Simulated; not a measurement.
# 1T-NiCl₂ monolayer: how its atoms lie

1T-NiCl₂ monolayer; a = 3.453 Å in the plane. This is the relaxed structure, by PBE with D3(BJ) dispersion.

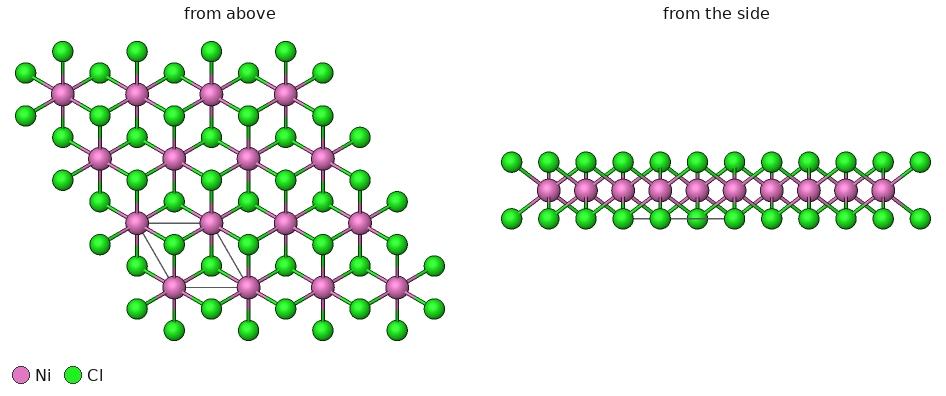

From bottom to top the planes hold Cl, Ni, Cl, and the layer measures 2.63 Å from the lowest to the highest nuclei. Around each Ni lie six Cl, at the corners of an octahedron, 2.39 Å away. Seen from above, the upper and lower neighbours of Ni show at different places, turned by about 60°, which tells the octahedron from a prism.

The run (cell relaxation, PBE-D3(BJ), spin-polarised, NiCl2, 3 atoms, k-mesh 12×12×1, cutoff 420 eV) took 79 s on 2 threads of Arm Neoverse V1, shared host.
